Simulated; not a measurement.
# Si2B: structure types compared, part 4 of 4

Which of 2 starting structures gives the lowest energy for Si2B? Each is relaxed alike.

DFT PBE, scalar-relativistic, plane waves, PAW.

### Step 9. Relaxing cell and atoms (candidate B)

Contents of input.yaml:

```yaml
crystal:
  lattice:
    - [4.4120208945, 0.0, 0.0]
    - [0.0, 5.2089847257, 0.0]
    - [0.0, 0.0, 3.21381479]
  atoms:
    - { symbol: Si, position: [0.2184588214, 0.3652061701, 0.0] }
    - { symbol: Si, position: [0.7815411786, 0.6347938299, 0.0] }
    - { symbol: Si, position: [0.7184588214, 0.1347938299, 0.5] }
    - { symbol: Si, position: [0.2815411786, 0.8652061701, 0.5] }
    - { symbol: B, position: [0.0, 0.0, 0.0] }
    - { symbol: B, position: [0.5, 0.5, 0.5] }
basis:
  ecutwfc: 420
kpoints:
  mp_grid: { grid: [8, 8, 12] }
hamiltonian:
  xc: pbe
scf:
  occupations: { method: gaussian, width: 0.1 }
output:
  forces: true
  stress: true
  eigenvalues: true
relax:
  adjacent_minimum: "off"
  f_tol: 0.01
  max_steps: 80
  cell: { stress_tol: 0.05 }
```

Launch:

```bash
$ dft run input.yaml --threads 1 --pin off --max-ram 2560MiB --backend cpu --events-out ev --progress --plain --runs-dir out
```

Standard output:

```text
Warning: RAYON_NUM_THREADS=1 ignored (pool sized by the plan → 1); use --threads N
Engine: dft, aarch64-unknown-linux-gnu
Pseudopotentials: kind: paw
Pseudopotential: Si, paw, valence charge 4, recommended cutoff 420 eV (normal), Si.paw
Pseudopotential: B, paw, valence charge 3, recommended cutoff 420 eV (normal), B.paw
Functional definition: PBE
  parameter kappa = 0.804
  parameter beta = 0.06672455060314922
  exchange = pbe_x(kappa = kappa, mu = beta*pi^2/3)
  correlation = pbe_c(beta = beta)
Crystal: 6 atoms, lattice volume = 73.860 Å³
Basis set: ecut = 420 eV, 1453 PW (Γ), exchange–correlation on 60×72×48 points (8 copies of the dense FFT grid, shifted against one another)
Bands: 17, of which v1, the nominal top of the filled ones, is band 11 counted from 1 (10 counted from 0)
Symmetry: 8 space group operations
Space group: Pnnm (ITA 58), of the structure as read, at distance tolerance 4.2e-5 Å
k-points: 175 of 768
Non-local potential: Si, projectors of the file, l = 0: 2, l = 1: 2, l = 2: 2
Non-local potential: B, projectors of the file, l = 0: 2, l = 1: 2, l = 2: 1
PAW form: soft (Blöchl's): semilocal exchange-correlation on the pseudo side does not see the compensation charge
PAW one-centre angular grid: Si, 110 points (default); XC on 64 Gauss nodes
PAW one-centre angular grid: B, 110 points (default); XC on 64 Gauss nodes
Initial density: superposition of atomic densities (neutral atoms: chi_scale 0, normalization atom), corrected by the library's trained network
Initial wavefunctions: pseudopotential atomic-orbital guess
Functional: x = pbe(κ = 0.804, μ = 0.2195149727645171), c = pbe(β = 0.06672455060314922)
SCF iter   1: F=—  HF=-2852.560037 eV  |F-HF|=—  |Δ(HF+E_count)|=         —  Δρ=2.62e-3  dr2=4.36e-3  ethr=1.77e-3  ⟨swp⟩=6.0  Hψ=18183  notcnv=0  defer=5
preconditioner: auto → Kerker (q_TF=auto, 2.230 Å⁻¹)  [metal: Δε(μ)=0.038 eV  Ē_g=8.864 eV  σ=0.100 eV  W_gap=0.21  n_scr=10 (ndim 8)  ℏωp=20.3 eV  f_vac=0.000  D(μ)=1.63/eV (n_scr^D=10)]
SCF iter   2: F=—  HF=-2852.560400 eV  |F-HF|=—  |Δ(HF+E_count)|=   3.63e-4  Δρ=1.57e-3  dr2=1.62e-3  ethr=1.98e-5  ⟨swp⟩=1.9  Hψ=5104  notcnv=0  defer=6
SCF iter   3: F=—  HF=-2852.560254 eV  |F-HF|=—  |Δ(HF+E_count)|=   1.46e-4  Δρ=1.64e-4  dr2=2.29e-5  ethr=7.38e-6  ⟨swp⟩=2.5  Hψ=4725  notcnv=0  defer=6
SCF iter   4: F=—  HF=-2852.560264 eV  |F-HF|=—  |Δ(HF+E_count)|=   9.98e-6  Δρ=4.62e-5  dr2=1.94e-6  ethr=1.04e-7  ⟨swp⟩=2.1  Hψ=4684  notcnv=0  defer=6
SCF iter   5: F=—  HF=-2852.560264 eV  |F-HF|=—  |Δ(HF+E_count)|=   1.77e-7  Δρ=1.28e-5  dr2=1.25e-7  ethr=8.83e-9  ⟨swp⟩=2.0  Hψ=4649  notcnv=0  defer=6
SCF iter   6: F=-2852.560264 eV  HF=-2852.560264 eV  |F-HF|=3.86e-9  |Δ(HF+E_count)|=   2.93e-8  Δρ=3.30e-6  dr2=8.41e-9  ethr=4.55e-10  ⟨swp⟩=7.5  Hψ=13898  notcnv=0
SCF 1 converged in 6 iterations: F = -2852.560264 eV  dr2 = 8.41e-9
relax step   1: F+E_penalty+E_count = -2852.56026375 eV  Δ(F+E_penalty+E_count) = +0.000e0 eV  max|allowed force component| = 6.429e-2 eV/Å  Δτ_max = 0.0000 Å  P = +0.430 GPa  Ω = 73.860 Å³  (6 SCF iters, dr2 threshold 1.00e-7 eV, accepted)
Crystal: 6 atoms, lattice volume = 74.032 Å³
Basis set: ecut = 420 eV, 1469 PW (Γ), exchange–correlation on 60×72×48 points (8 copies of the dense FFT grid, shifted against one another)
Initial density: handed on by an earlier stage of this run
Initial wavefunctions: those handed on with the density
iter 1 solved again at ethr=1.61e-6 eV; its pass at ethr=3.10e-3 eV (dr2=3.55e-4 eV) is discarded
SCF iter   1: F=—  HF=-2852.561723 eV  |F-HF|=—  |Δ(HF+E_count)|=         —  Δρ=5.82e-4  dr2=3.82e-4  ethr=1.61e-6  ⟨swp⟩=2.6  Hψ=17929  notcnv=0
preconditioner: auto → Kerker (q_TF=auto, 2.229 Å⁻¹)  [metal: Δε(μ)=0.020 eV  Ē_g=8.852 eV  σ=0.100 eV  W_gap=0.11  n_scr=10 (ndim 8)  ℏωp=20.2 eV  f_vac=0.000  D(μ)=1.58/eV (n_scr^D=10)]
SCF iter   2: F=—  HF=-2852.561647 eV  |F-HF|=—  |Δ(HF+E_count)|=   7.55e-5  Δρ=2.77e-4  dr2=8.08e-5  ethr=1.61e-6  ⟨swp⟩=2.1  Hψ=4577  notcnv=0
SCF iter   3: F=—  HF=-2852.561625 eV  |F-HF|=—  |Δ(HF+E_count)|=   2.24e-5  Δρ=4.57e-5  dr2=1.42e-6  ethr=3.67e-7  ⟨swp⟩=2.6  Hψ=4891  notcnv=0
SCF iter   4: F=-2852.561625 eV  HF=-2852.561625 eV  |F-HF|=1.85e-9  |Δ(HF+E_count)|=   2.23e-7  Δρ=5.50e-6  dr2=2.32e-8  ethr=2.73e-9  ⟨swp⟩=5.6  Hψ=14741  notcnv=0
SCF 2 converged in 4 iterations: F = -2852.561625 eV  dr2 = 2.32e-8
relax step   2: F+E_penalty+E_count = -2852.56162466 eV  Δ(F+E_penalty+E_count) = -1.361e-3 eV  max|allowed force component| = 4.709e-2 eV/Å  Δτ_max = 0.0017 Å  P = +0.177 GPa  Ω = 74.032 Å³  energy of the carried Pulay correction = -8.582e-5 eV  (4 SCF iters, dr2 threshold 6.00e-7 eV, accepted)
Crystal: 6 atoms, lattice volume = 74.153 Å³
iter 1 solved again at ethr=7.99e-7 eV; its pass at ethr=3.10e-3 eV (dr2=1.76e-4 eV) is discarded
SCF iter   1: F=—  HF=-2852.562291 eV  |F-HF|=—  |Δ(HF+E_count)|=         —  Δρ=4.69e-4  dr2=1.85e-4  ethr=7.99e-7  ⟨swp⟩=2.6  Hψ=18199  notcnv=0
preconditioner: auto → Kerker (q_TF=auto, 2.228 Å⁻¹)  [metal: Δε(μ)=0.030 eV  Ē_g=8.841 eV  σ=0.100 eV  W_gap=0.17  n_scr=10 (ndim 8)  ℏωp=20.2 eV  f_vac=0.000  D(μ)=1.56/eV (n_scr^D=10)]
SCF iter   2: F=—  HF=-2852.562251 eV  |F-HF|=—  |Δ(HF+E_count)|=   3.99e-5  Δρ=2.42e-4  dr2=4.20e-5  ethr=7.99e-7  ⟨swp⟩=2.1  Hψ=4507  notcnv=0
SCF iter   3: F=—  HF=-2852.562263 eV  |F-HF|=—  |Δ(HF+E_count)|=   1.21e-5  Δρ=4.06e-5  dr2=8.50e-7  ethr=1.91e-7  ⟨swp⟩=2.7  Hψ=4952  notcnv=0
SCF iter   4: F=-2852.562263 eV  HF=-2852.562263 eV  |F-HF|=1.21e-9  |Δ(HF+E_count)|=   4.17e-8  Δρ=4.26e-6  dr2=1.45e-8  ethr=8.41e-10  ⟨swp⟩=5.3  Hψ=14324  notcnv=0
SCF 3 converged in 4 iterations: F = -2852.562263 eV  dr2 = 1.45e-8
relax step   3: F+E_penalty+E_count = -2852.56226340 eV  Δ(F+E_penalty+E_count) = -6.387e-4 eV  max|allowed force component| = 2.483e-2 eV/Å  Δτ_max = 0.0048 Å  P = -0.054 GPa  Ω = 74.153 Å³  energy of the carried Pulay correction = -1.458e-4 eV  (4 SCF iters, dr2 threshold 1.85e-7 eV, accepted)
Crystal: 6 atoms, lattice volume = 74.140 Å³
iter 1 solved again at ethr=4.08e-7 eV; its pass at ethr=3.10e-3 eV (dr2=8.97e-5 eV) is discarded
SCF iter   1: F=—  HF=-2852.562651 eV  |F-HF|=—  |Δ(HF+E_count)|=         —  Δρ=4.60e-4  dr2=1.09e-4  ethr=4.08e-7  ⟨swp⟩=2.3  Hψ=18354  notcnv=0
preconditioner: auto → Kerker (q_TF=auto, 2.228 Å⁻¹)  [metal: Δε(μ)=0.025 eV  Ē_g=8.844 eV  σ=0.100 eV  W_gap=0.14  n_scr=10 (ndim 8)  ℏωp=20.2 eV  f_vac=0.000  D(μ)=1.53/eV (n_scr^D=8)]
SCF iter   2: F=—  HF=-2852.562649 eV  |F-HF|=—  |Δ(HF+E_count)|=   1.36e-6  Δρ=2.64e-4  dr2=3.56e-5  ethr=4.08e-7  ⟨swp⟩=1.0  Hψ=2975  notcnv=0
SCF iter   3: F=-2852.562640 eV  HF=-2852.562640 eV  |F-HF|=7.93e-9  |Δ(HF+E_count)|=   9.64e-6  Δρ=1.52e-5  dr2=1.15e-7  ethr=1.36e-9  ⟨swp⟩=4.2  Hψ=16506  notcnv=0
SCF 4 converged in 3 iterations: F = -2852.562640 eV  dr2 = 1.15e-7
relax step   4: F+E_penalty+E_count = -2852.56263983 eV  Δ(F+E_penalty+E_count) = -3.764e-4 eV  max|allowed force component| = 9.261e-3 eV/Å  Δτ_max = 0.0032 Å  P = -0.058 GPa  Ω = 74.140 Å³  energy of the carried Pulay correction = -1.393e-4 eV  (3 SCF iters, dr2 threshold 2.99e-7 eV, accepted)
Crystal: 6 atoms, lattice volume = 74.129 Å³
iter 1 solved again at ethr=4.67e-7 eV; its pass at ethr=3.10e-3 eV (dr2=1.03e-4 eV) is discarded
SCF iter   1: F=—  HF=-2852.562297 eV  |F-HF|=—  |Δ(HF+E_count)|=         —  Δρ=4.21e-4  dr2=1.20e-4  ethr=4.67e-7  ⟨swp⟩=2.6  Hψ=18218  notcnv=0
preconditioner: auto → Kerker (q_TF=auto, 2.228 Å⁻¹)  [metal: Δε(μ)=0.038 eV  Ē_g=8.845 eV  σ=0.100 eV  W_gap=0.21  n_scr=10 (ndim 8)  ℏωp=20.2 eV  f_vac=0.000  D(μ)=1.56/eV (n_scr^D=10)]
SCF iter   2: F=—  HF=-2852.562276 eV  |F-HF|=—  |Δ(HF+E_count)|=   2.02e-5  Δρ=2.35e-4  dr2=3.29e-5  ethr=4.67e-7  ⟨swp⟩=1.6  Hψ=3670  notcnv=0
SCF iter   3: F=—  HF=-2852.562280 eV  |F-HF|=—  |Δ(HF+E_count)|=   3.26e-6  Δρ=2.75e-5  dr2=3.99e-7  ethr=1.50e-7  ⟨swp⟩=2.3  Hψ=4675  notcnv=0
SCF iter   4: F=-2852.562280 eV  HF=-2852.562280 eV  |F-HF|=1.67e-9  |Δ(HF+E_count)|=   1.36e-8  Δρ=4.10e-6  dr2=1.10e-8  ethr=2.52e-10  ⟨swp⟩=5.3  Hψ=13932  notcnv=0
SCF 5 converged in 4 iterations: F = -2852.562280 eV  dr2 = 1.10e-8
relax step   5: F+E_penalty+E_count = -2852.56227958 eV  Δ(F+E_penalty+E_count) = +3.602e-4 eV  max|allowed force component| = 4.436e-2 eV/Å  Δτ_max = 0.0037 Å  P = -0.106 GPa  Ω = 74.129 Å³  energy of the carried Pulay correction = -1.338e-4 eV  (4 SCF iters, dr2 threshold 5.54e-8 eV, rejected (line search))
Crystal: 6 atoms, lattice volume = 74.096 Å³
iter 1 solved again at ethr=2.40e-7 eV; its pass at ethr=3.10e-3 eV (dr2=5.28e-5 eV) is discarded
SCF iter   1: F=—  HF=-2852.562719 eV  |F-HF|=—  |Δ(HF+E_count)|=         —  Δρ=3.04e-4  dr2=6.35e-5  ethr=2.40e-7  ⟨swp⟩=2.4  Hψ=18236  notcnv=0
preconditioner: auto → Kerker (q_TF=auto, 2.228 Å⁻¹)  [metal: Δε(μ)=0.039 eV  Ē_g=8.847 eV  σ=0.100 eV  W_gap=0.22  n_scr=10 (ndim 8)  ℏωp=20.2 eV  f_vac=0.000  D(μ)=1.53/eV (n_scr^D=8)]
SCF iter   2: F=—  HF=-2852.562727 eV  |F-HF|=—  |Δ(HF+E_count)|=   7.46e-6  Δρ=1.72e-4  dr2=1.84e-5  ethr=2.40e-7  ⟨swp⟩=1.3  Hψ=3323  notcnv=0
SCF iter   3: F=—  HF=-2852.562723 eV  |F-HF|=—  |Δ(HF+E_count)|=   4.04e-6  Δρ=1.83e-5  dr2=2.15e-7  ethr=8.35e-8  ⟨swp⟩=2.3  Hψ=4471  notcnv=0
SCF iter   4: F=—  HF=-2852.562721 eV  |F-HF|=—  |Δ(HF+E_count)|=   1.90e-6  Δρ=3.60e-6  dr2=8.80e-9  ethr=9.75e-10  ⟨swp⟩=2.7  Hψ=4947  notcnv=0
SCF iter   5: F=—  HF=-2852.562721 eV  |F-HF|=—  |Δ(HF+E_count)|=  4.55e-10  Δρ=4.59e-7  dr2=1.77e-10  ethr=4.00e-11  ⟨swp⟩=2.0  Hψ=4897  notcnv=0
SCF iter   6: F=-2852.562721 eV  HF=-2852.562721 eV  |F-HF|=0.00e0  |Δ(HF+E_count)|=  1.91e-11  Δρ=8.02e-8  dr2=4.92e-12  ethr=1.00e-12  ⟨swp⟩=4.0  Hψ=9637  notcnv=0
SCF 6 converged in 6 iterations: F = -2852.562721 eV  dr2 = 4.92e-12
relax step   6: F+E_penalty+E_count = -2852.56272063 eV  Δ(F+E_penalty+E_count) = -8.080e-5 eV  max|allowed force component| = 7.832e-4 eV/Å  Δτ_max = 0.0013 Å  P = -0.001 GPa  Ω = 74.096 Å³  energy of the carried Pulay correction = -1.175e-4 eV  (6 SCF iters, accepted)
Initial wavefunctions: pseudopotential atomic-orbital guess (no wavefunctions were taken with the density)
iter 1 solved again at ethr=5.24e-8 eV; its pass at ethr=3.10e-3 eV (dr2=1.15e-5 eV) is discarded
SCF iter   1: F=—  HF=-2852.562824 eV  |F-HF|=—  |Δ(HF+E_count)|=         —  Δρ=9.74e-6  dr2=7.82e-9  ethr=5.24e-8  ⟨swp⟩=3.0  Hψ=26226  notcnv=0
preconditioner: auto → Kerker (q_TF=auto, 2.228 Å⁻¹)  [metal: Δε(μ)=0.037 eV  Ē_g=8.847 eV  σ=0.100 eV  W_gap=0.21  n_scr=10 (ndim 8)  ℏωp=20.2 eV  f_vac=0.000  D(μ)=1.53/eV (n_scr^D=8)]
SCF iter   2: F=—  HF=-2852.562842 eV  |F-HF|=—  |Δ(HF+E_count)|=   1.79e-5  Δρ=5.16e-6  dr2=2.06e-9  ethr=3.56e-11  ⟨swp⟩=3.4  Hψ=6694  notcnv=0
SCF iter   3: F=—  HF=-2852.562842 eV  |F-HF|=—  |Δ(HF+E_count)|=   1.83e-8  Δρ=1.83e-6  dr2=2.73e-10  ethr=9.38e-12  ⟨swp⟩=2.8  Hψ=5188  notcnv=0
SCF iter   4: F=-2852.562842 eV  HF=-2852.562842 eV  |F-HF|=9.09e-13  |Δ(HF+E_count)|=   2.44e-9  Δρ=5.88e-8  dr2=7.34e-13  ethr=1.00e-12  ⟨swp⟩=5.1  Hψ=12448  notcnv=0
SCF 7 converged in 4 iterations: F = -2852.562842 eV  dr2 = 7.34e-13
relax step   7: F+E_penalty+E_count = -2852.56284217 eV  Δ(F+E_penalty+E_count) = -1.215e-4 eV  max|allowed force component| = 7.726e-4 eV/Å  Δτ_max = 0.0000 Å  P = +0.001 GPa  Ω = 74.096 Å³  stress off target by 2.03e-2 GPa  SCF on the basis re-selected at this cell (its energy is not comparable with the rows above)  (4 SCF iters)
basis re-selected at this cell: Δ(F+E_penalty+E_count) = -1.215e-4 eV, ΔP = +0.002 GPa vs the last step (what re-selecting the basis moved, of the pressure what is left beyond the Pulay correction that the steps carried, after the strain that the cell walked since its last selection, with what the two solves' SCF thresholds leave and, on support functions, any second-order correction that the steps lacked; it is no measure of the basis error at this ecutwfc). This SCF's stress stands 2.03e-2 GPa from its target on what of the cell is left free (relax.cell.stress_tol is 5.00e-2 GPa) and its largest allowed force component is 7.73e-4 eV/Å (relax.f_tol is 1.00e-2 eV/Å): within both
SCF converged after 4 iterations
Free energy (F): -2852.562842 eV
Harris-Foulkes:  -2852.562842 eV  (|F-HF|=9.09e-13)
Internal energy: -2852.555200 eV  (E = F + TS)
E sigma→0 (E₀):  -2852.559021 eV
Entropy (-TS):   -0.007642 eV (-1.274 meV/atom)
Fermi energy:    10.259273 eV
--- Per-component energies (eV) ---
  E_band       = 92.211808
  E_kinetic    = 262.160990
  E_local      = -55.994152  (includes V_loc(G=0)·N_el)
  E_nonlocal   = 124.669447
  E_hartree    = 21.209884
  E_xc         = -287.984106
  E_vxc        = -267.319973  (∫ρ·V_xc dr)
  E_paw        = -2206.637916  (= ΣΔE_a)
  E_vpaw       = -13.724292  (= ΣTr[D̂ρ^β])
  E_aug_tail   = 0.000021  (compensation charges beyond the density's cutoff)
  E_ewald      = -709.979368
  E_smearing   = -0.007642  (= −TS)
  E_closure    = 0.000000  (closes the sum)
  Σ components = -2852.562842   (vs F -2852.562842, Δ=0.00e0)
--- Forces (eV/Å), atoms counted from 1 ---
  atom   1  Si    -0.00077263    -0.00017662    -0.00000000
  atom   2  Si     0.00077263     0.00017662     0.00000000
  atom   3  Si    -0.00077263     0.00017662     0.00000000
  atom   4  Si     0.00077263    -0.00017662     0.00000000
  atom   5  B      0.00000000    -0.00000000     0.00000000
  atom   6  B      0.00000000     0.00000000     0.00000000
  max |Σ_I F_I| component: 3.16e-30 eV/Å
--- Stress (GPa, compression-positive) ---
        0.020291      -0.000000      -0.000000
       -0.000000      -0.019909      -0.000000
       -0.000000      -0.000000       0.003376
  P = ⅓ Tr σ = 0.0013 GPa (0.013 kbar)
--- Band table (eV; the first three rows and the last of 175) ---
  k-point 0: bands = ["-4.4236", "-0.0246", "0.8239", "2.5516", "3.1615", "6.4809", "6.5323", "6.9991", "7.3849", "8.5469", "9.5256", "11.4244", "13.5191", "13.7185", "14.4258", "14.9012", "15.8593"]
  k-point 1: bands = ["-4.3331", "0.0576", "0.9132", "2.6409", "3.1870", "6.1770", "6.5543", "6.5601", "7.4218", "8.8945", "8.9356", "12.1666", "12.5055", "13.7471", "13.9231", "14.8724", "15.3099"]
  k-point 2: bands = ["-4.0620", "0.3036", "1.1798", "2.9068", "3.1151", "4.9895", "6.5983", "6.7624", "7.4478", "7.7941", "9.3293", "11.0879", "12.1218", "13.2433", "13.7449", "14.7717", "15.5860"]
  k-point 174: bands = ["0.8376", "0.8376", "1.5781", "1.5781", "1.5921", "1.5921", "3.5442", "3.5442", "8.9313", "8.9313", "11.8220", "11.8220", "11.8900", "11.8900", "13.5370", "13.5370", "15.3497"]
--- Relaxed structure (6 steps of the walk, 5 accepted, 1 SCFs on fresh bases) ---
  F+E_penalty+E_count = -2852.56284217 eV   max|allowed force component| = 7.726e-4 eV/Å   (the final SCF, on the basis selected at the relaxed cell)
  cell:  # Å, volume = 74.0961 Å³
    - [4.399004630871151, 2.430275240538972e-33, 1.9442201924311776e-32]
    - [2.8692671476228423e-33, 5.215650433079086, 8.607801442868526e-33]
    - [1.4162135127784952e-32, 5.310800672919357e-33, 3.229479418230346]
  atoms:
    - { symbol: Si, position: [0.21699746315712853, 0.36350246473460085, 1.2271785600721794e-33] }
    - { symbol: Si, position: [0.7830025368428717, 0.6364975352653992, -1.1698854529255779e-33] }
    - { symbol: Si, position: [0.7169974631571285, 0.1364975352653991, 0.5] }
    - { symbol: Si, position: [0.2830025368428714, 0.863502464734601, 0.5] }
    - { symbol: B, position: [2.04781852128327e-20, -2.775210473386586e-20, -1.3723425562694683e-35] }
    - { symbol: B, position: [0.5, 0.5000000000000001, 0.5] }
```

Wall time 92 s (1 thread of Arm Neoverse V1, shared host); peak memory 0.47 GiB.

The steps of the relaxation:

```
step  E - E(step 1) (eV/cell)  largest force component (eV/Å)  pressure (GPa)  volume (Å³)
   1                   0.0000                          0.0643            0.43        73.86
   2                  -0.0014                          0.0471            0.18        74.03
   3                  -0.0020                          0.0248           -0.05        74.15
   4                  -0.0024                          0.0093           -0.06        74.14
   5                  -0.0020                          0.0444           -0.11        74.13
   6                  -0.0025                          0.0008            0.00        74.10
   7                  -0.0026                          0.0008            0.00        74.10
```

Step 1 is the start. Step 7 repeats the geometry before it on a plane-wave basis chosen anew for that cell, so its energy need not be comparable with the rows above. Step 5 was tried and not accepted.

|  | before | after | change |
| --- | --- | --- | --- |
| a (Å) | 4.412 | 4.399 | -0.3 % |
| b (Å) | 5.209 | 5.216 | +0.1 % |
| c (Å) | 3.214 | 3.229 | +0.5 % |
| volume (Å³/atom) | 12.31 | 12.35 | +0.3 % |
| shortest distance (Å) | 2.133 | 2.123 | -0.5 % |
| space group (0.01 Å) | Pnnm | Pnnm | same |

Forces and stress were held to the start's 8 operations: a distortion of lower symmetry was not tested.

### Step 10. Results

The summary covers parts 1 to 4.

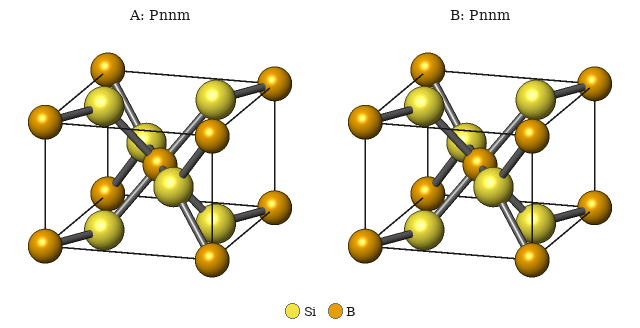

The relaxed structures, one cell each, at one scale.

Formation energies count from the elements, computed with the same settings in runs not shown here.

| candidate | start | space group at the end | atoms | volume (Å³/atom) | energy above the lowest (meV/atom) | gap on the mesh (eV) | formation energy (eV/atom) |
| --- | --- | --- | --- | --- | --- | --- | --- |
| B | marcasite type (Pnnm, No. 58) | Pnnm | 6 | 12.35 | 0.0 | 0.00 | +0.418 |
| A | CrCl2 type (Pnnm, No. 58) | Pnnm | 6 | 12.35 | 0.0 | 0.00 | +0.418 |

B and A end within 0.1 meV/atom of each other in the same space group, most likely the same structure. The ranking holds among these candidates alone. The lowest formation energy here, +0.42 eV/atom, is positive, so the elements lie lower than the structures tried; another structure of the compound can lie lower.
